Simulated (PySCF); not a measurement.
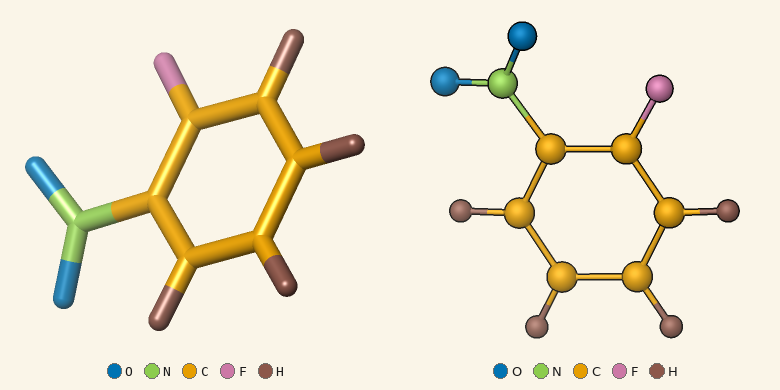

The same structure drawn twice, from different directions.

The computed structure is the end point of a PBE0-D3(BJ)/def2-TZVP optimisation. No frequency run is at hand to confirm it as a minimum.

What is the molecular formula?

C₆H₄FNO₂, 14 atoms: 6 carbon, 4 hydrogen, 1 fluorine, 1 nitrogen and 2 oxygen.

Name some functional groups or characteristic bonds that it holds.

Among them: C–F bond.

More results for the same structure follow; atom numbers are the same in all pictures, views and colours differ.

NMR shielding

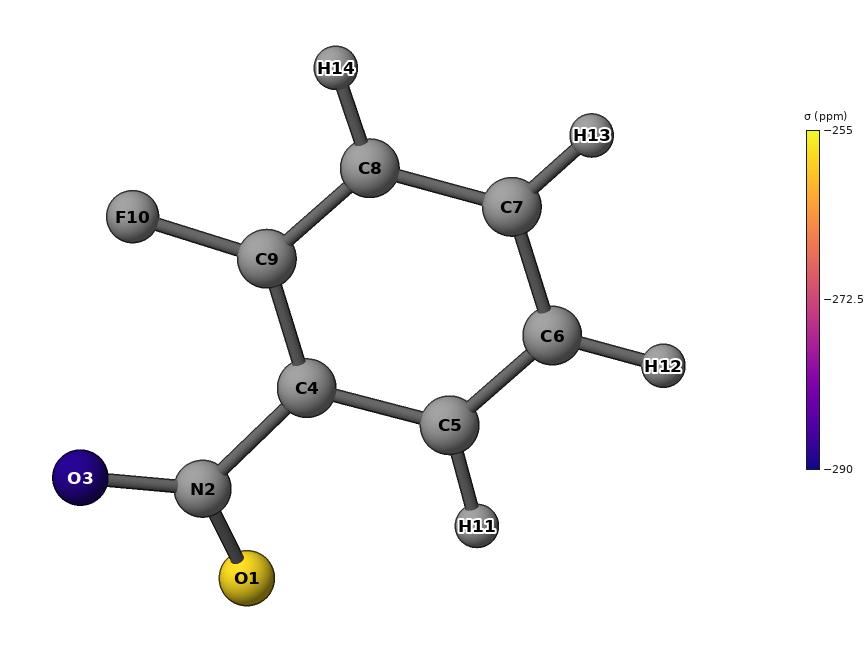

Atoms are coloured by their isotropic NMR shieldings (O only, the others grey). No frequency run is at hand to confirm it as a minimum. Properties computed with GIAO KT3/pcSseg-2 NMR shielding, non-relativistic, gas phase (PySCF 2.14.0).

List the isotropic NMR shieldings of the O atoms.

```csv
atom,σ (ppm)
O1,−257.5
O3,−288.4
```

Ring current

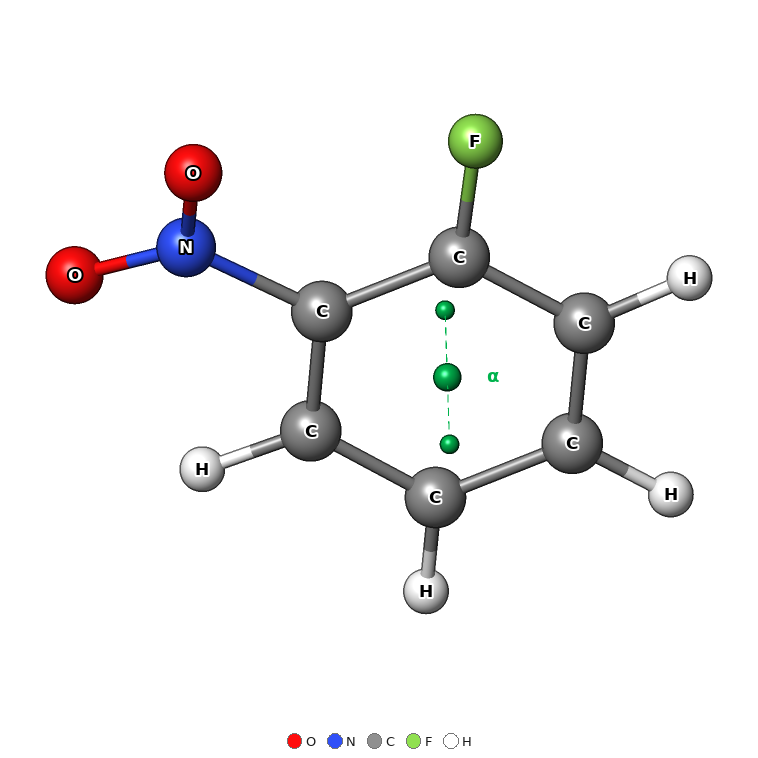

The small points mark where nucleus-independent chemical shifts (NICS) were computed: at the centre of each lettered ring and 1 Å above and below it. No frequency run is at hand to confirm it as a minimum. Level of theory: GIAO ωB97X-D/pcSseg-2 NMR shielding, non-relativistic, IEF-PCM chloroform (PySCF 2.14.0).

Give NICS(0), NICS(1) and the out-of-plane component NICS(1)zz for each ring (means of the two sides).

| ring | members | NICS(0) | NICS(1) | NICS(1)zz |
| --- | --- | --- | --- | --- |
| α | C6 | −10.8 | −10.1 | −26.8 |

Values in ppm.

What do the values say about the ring currents?

Ring α: diatropic, as in an aromatic ring. NICS is one index among several.

Charges

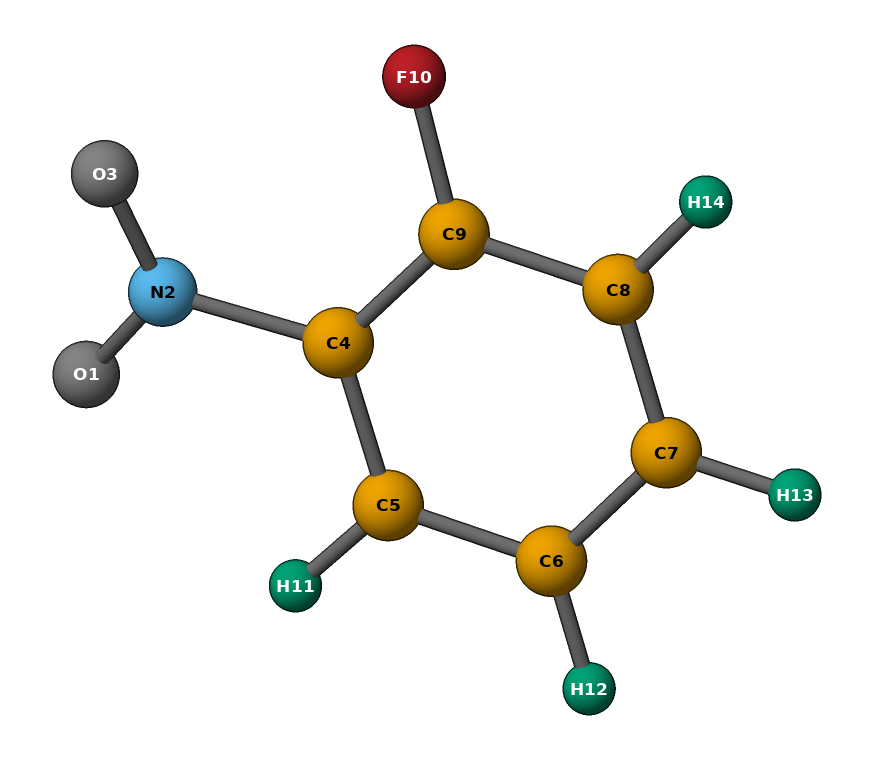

The questions are on Hirshfeld charges. No frequency run is at hand to confirm it as a minimum. Method: PBE0/pcSseg-2, gas phase (PySCF 2.14.0).

Which atom carries the highest charge (most positive or least negative)?

N2 (0.22 e).

And the lowest?

O1, O3 (−0.19 e).

List the Hirshfeld charges.

| atom | value (e) |
| --- | --- |
| O1 | −0.19 |
| N2 | 0.22 |
| O3 | −0.19 |
| C4 | 0.01 |
| C5 | −0.04 |
| C6 | −0.05 |
| C7 | −0.03 |
| C8 | −0.06 |
| C9 | 0.10 |
| F10 | −0.06 |
| H11 | 0.06 |
| H12 | 0.06 |
| H13 | 0.07 |
| H14 | 0.07 |

Wall times with 14 atoms in the input: PBE0/pcSseg-2 NMR shielding, 2.2 min; KT3/pcSseg-2 NMR shielding, 2.6 min; wB97X-D/pcSseg-2 NMR shielding, 2.9 min; PBE0-D3(BJ)/def2-TZVP geometry optimisation, 13 min. They ran on 2 threads of AMD EPYC. The times give a sense of scale, and aren't a controlled comparison. The hosts were shared with other jobs.
